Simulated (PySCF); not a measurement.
# doublet BClO+ at 3 levels

We compute a comparison of 3 runs (U-r2SCAN/def2-TZVPP, U-revPBE/def2-TZVPP, UPBE/def2-TZVPP) of doublet BClO+. 

The calculation is run with PySCF 2.14.0.

1 further run of the same task is left out (set aside as unsound or not needed). Runs told in other sessions of the task aren't counted.

### 1 The molecule

BClO+ has 3 atoms, charge +1, and is taken as a doublet. SMILES of the parent species: `O=BCl`. Geometry: relaxed at GFN2-xTB. That shape belongs to the parent species and isn't relaxed for this state.

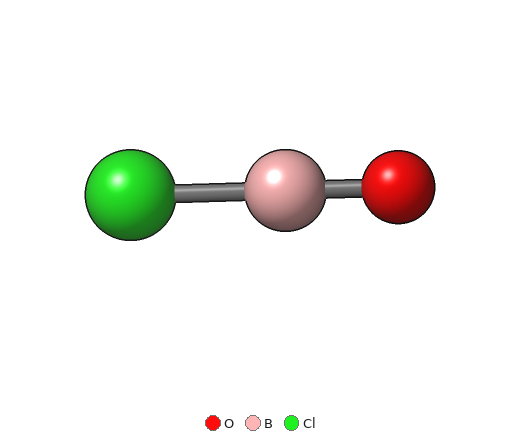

Viewed from a chosen angle; oxygen red, boron pink, chlorine green.

### 2 The energy at U-r2SCAN/def2-TZVPP (run 1)

mol.xyz

```xyz
3

O      1.019560     0.606200     0.626990
B      0.113080     0.066620     0.069470
Cl    -1.132640    -0.672810    -0.696460
```

job.py

```python
from pyscf import gto, dft

mol = gto.M(
    atom='mol.xyz',
    charge=1,
    basis='def2-tzvpp',
    verbose=4,
    spin=1,
    max_memory=1860,
)

mf = dft.UKS(mol)
mf.xc = 'r2scan'
mf.grids.level = 5
mf.conv_tol = 1e-10
mf.kernel()
if not mf.converged:
    mf = mf.newton().run(mf.mo_coeff, mf.mo_occ)

e_tot = mf.e_tot
print('E = %.10f Eh' % e_tot)
```

The run is started by

```
$ OMP_NUM_THREADS=1 python job.py
```

Log:

```text
PySCF version 2.14.0

[INPUT] num. atoms = 3
[INPUT] num. electrons = 29
[INPUT] charge = 1
[INPUT] spin (= nelec alpha-beta = 2S) = 1
[INPUT] symmetry False subgroup None
[INPUT] Mole.unit = angstrom
[INPUT] Symbol           X                Y                Z      unit          X                Y                Z       unit  Magmom
[INPUT]  1 O      1.019560000000   0.606200000000   0.626990000000 AA    1.926689167562   1.145551976711   1.184839382841 Bohr   0.0
[INPUT]  2 B      0.113080000000   0.066620000000   0.069470000000 AA    0.213690230166   0.125893554419   0.131279273874 Bohr   0.0
[INPUT]  3 Cl    -1.132640000000  -0.672810000000  -0.696460000000 AA   -2.140379397727  -1.271426633869  -1.316118656715 Bohr   0.0

nuclear repulsion = 70.6031021765182
number of shells = 36
number of NR pGTOs = 155
number of NR cGTOs = 104
basis = def2-tzvpp
ecp = {}

[... 36 lines left out ...]
WARN: beta  nocc = 14  HOMO -0.378331544812982 >= LUMO -0.378330958961675
[... 122 lines left out ...]
converged SCF energy = -559.866927604871  <S^2> = 0.76516135  2S+1 = 2.0151043
E = -559.8669276049 Eh
```

Run time: 98 s. Hardware: 1 thread of Arm Neoverse V2, shared host; peak memory 0.58 GiB.

### 3 The energy at U-revPBE/def2-TZVPP (run 2)

mol.xyz is that of step 2.

job.py

```python
from pyscf import gto, dft

mol = gto.M(
    atom='mol.xyz',
    max_memory=1860,
    charge=1,
    spin=1,
    basis='def2-tzvpp',
    verbose=4,
)

ks = dft.UKS(mol)
ks.xc = 'revpbe'
ks.grids.level = 5
ks.conv_tol = 1e-10
ks.kernel()
if not ks.converged:
    ks = ks.newton().run(ks.mo_coeff, ks.mo_occ)

energy = ks.e_tot
print('Final energy', energy)
```

The run is started by

```
$ OMP_NUM_THREADS=1 python job.py
```

Log:

```text
PySCF version 2.14.0

[INPUT] num. atoms = 3
[INPUT] num. electrons = 29
[INPUT] charge = 1
[INPUT] spin (= nelec alpha-beta = 2S) = 1
[INPUT] symmetry False subgroup None
[INPUT] Mole.unit = angstrom
[INPUT] Symbol           X                Y                Z      unit          X                Y                Z       unit  Magmom
[INPUT]  1 O      1.019560000000   0.606200000000   0.626990000000 AA    1.926689167562   1.145551976711   1.184839382841 Bohr   0.0
[INPUT]  2 B      0.113080000000   0.066620000000   0.069470000000 AA    0.213690230166   0.125893554419   0.131279273874 Bohr   0.0
[INPUT]  3 Cl    -1.132640000000  -0.672810000000  -0.696460000000 AA   -2.140379397727  -1.271426633869  -1.316118656715 Bohr   0.0

nuclear repulsion = 70.6031021765182
number of shells = 36
number of NR pGTOs = 155
number of NR cGTOs = 104
basis = def2-tzvpp
ecp = {}

[... 35 lines left out ...]
WARN: beta  nocc = 14  HOMO -0.363239894084662 >= LUMO -0.363239833265309
[... 1 line left out ...]
WARN: HOMO -0.363239833265313 >= LUMO -0.363239833265309
[... 8 lines left out ...]
WARN: beta  nocc = 14  HOMO -0.586249793505039 >= LUMO -0.585610628703895
[... 1 line left out ...]
WARN: HOMO -0.586249793505039 >= LUMO -0.585610628703895
[... 46 lines left out ...]
converged SCF energy = -559.841554769364  <S^2> = 0.75739087  2S+1 = 2.0073773
Final energy -559.8415547693636
```

Wall time 19 s (1 thread of Arm Neoverse V2, shared host); peak memory 0.53 GiB.

### 4 A single-point energy at UPBE/def2-TZVPP (run 3)

job.py

```python
from pyscf import gto, dft

molecule = gto.M(
    atom=[
    ('O', (1.019560, 0.606200, 0.626990)),
    ('B', (0.113080, 0.066620, 0.069470)),
    ('Cl', (-1.132640, -0.672810, -0.696460)),
],
    max_memory=1860,
    basis='def2-tzvpp',
    spin=1,
    verbose=4,
    charge=1,
)

calc0 = dft.UKS(molecule, xc='pbe')
calc0.conv_tol = 1e-10
calc0.grids.level = 5
calc0.kernel()
if not calc0.converged:
    calc0 = calc0.newton().run(calc0.mo_coeff, calc0.mo_occ)

etot = calc0.e_tot
print('Final energy', etot)
```

The run is started by

```
$ OMP_NUM_THREADS=1 python job.py
```

Log:

```text
PySCF version 2.14.0

[INPUT] num. atoms = 3
[INPUT] num. electrons = 29
[INPUT] charge = 1
[INPUT] spin (= nelec alpha-beta = 2S) = 1
[INPUT] symmetry False subgroup None
[INPUT] Mole.unit = angstrom
[INPUT] Symbol           X                Y                Z      unit          X                Y                Z       unit  Magmom
[INPUT]  1 O      1.019560000000   0.606200000000   0.626990000000 AA    1.926689167562   1.145551976711   1.184839382841 Bohr   0.0
[INPUT]  2 B      0.113080000000   0.066620000000   0.069470000000 AA    0.213690230166   0.125893554419   0.131279273874 Bohr   0.0
[INPUT]  3 Cl    -1.132640000000  -0.672810000000  -0.696460000000 AA   -2.140379397727  -1.271426633869  -1.316118656715 Bohr   0.0

nuclear repulsion = 70.6031021765182
number of shells = 36
number of NR pGTOs = 155
number of NR cGTOs = 104
basis = def2-tzvpp
ecp = {}

[... 36 lines left out ...]
WARN: beta  nocc = 14  HOMO -0.364299157456111 >= LUMO -0.364299115817643
[... 1 line left out ...]
WARN: HOMO -0.364299115817644 >= LUMO -0.364299115817643
[... 8 lines left out ...]
WARN: beta  nocc = 14  HOMO -0.589846429473199 >= LUMO -0.589581730340781
[... 1 line left out ...]
WARN: HOMO -0.589846429473199 >= LUMO -0.589581730340781
[... 46 lines left out ...]
converged SCF energy = -559.649403528814  <S^2> = 0.75684167  2S+1 = 2.00683
Final energy -559.6494035288142
```

It took 19 s on 1 thread of Arm Neoverse V2, shared host; peak memory 0.53 GiB.

### 5 The series

```csv
run,level,energy (Eh),HOMO energy (eV),LUMO energy (eV),⟨S²⟩,wall time
1,U-r2SCAN/def2-TZVPP,-559.866928,-16.92,-15.99,0.765,98 s
2,U-revPBE/def2-TZVPP,-559.841555,-16.49,-16.18,0.757,19 s
3,UPBE/def2-TZVPP,-559.649404,-16.54,-16.28,0.757,19 s
```

### 6 Results

| quantity | value |
| --- | --- |
| run 3: total energy | -559.64940 Eh |
| run 3: HOMO energy (highest over α and β) | -16.54 eV |
| run 3: LUMO energy (lowest over α and β) | -16.28 eV |
| run 3: ⟨S²⟩ | 0.757 |

In words: Totals of different functionals can't be ranked against each other. All runs together took 2.3 min, the longest 98 s.
